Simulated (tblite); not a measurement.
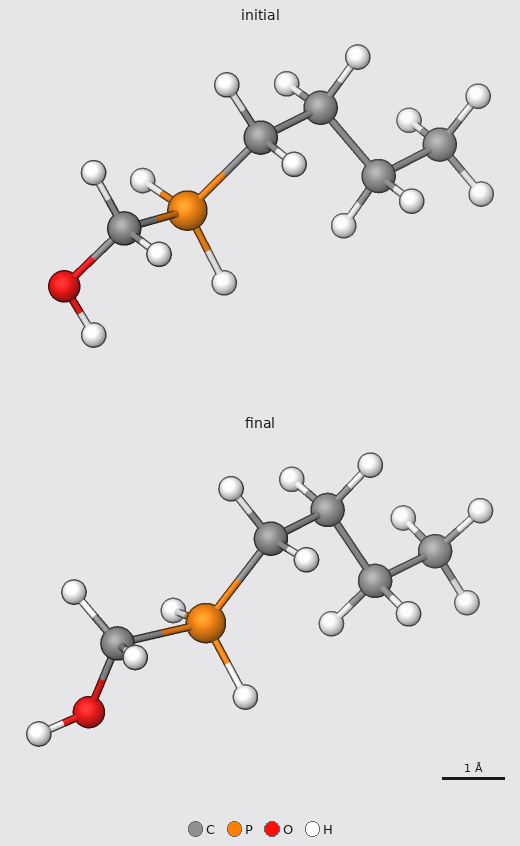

The structure of C5H14OP (charge +1) before (top) and after (bottom) a relaxation, at one scale.

Style: ball-and-stick. Shown at a tilt.

These are results of tblite, GFN2-xTB geometry optimisation, gas phase, not measurements. 

### Describe what moved and what it gained.

The largest move after the best rigid fit is that of an H atom, 0.94 Å. Largest moves by element: H 0.94 Å, O 0.65 Å, P 0.39 Å, C 0.25 Å. Among the contacts that change: H–P 1.408 → 1.370 Å, C–P 1.786 → 1.824 Å, C–C 1.510 → 1.532 Å, C–O 1.423 → 1.405 Å. Bond angles that change, for instance: C–P–C 102.8° → 115.7°, P–C–O 105.7° → 96.6°, C–P–H 112.4° → 103.5°. Among other motions, groups turn about C–O by about 125°. After 151 geometry steps the energy has fallen by 45.6 kJ/mol.
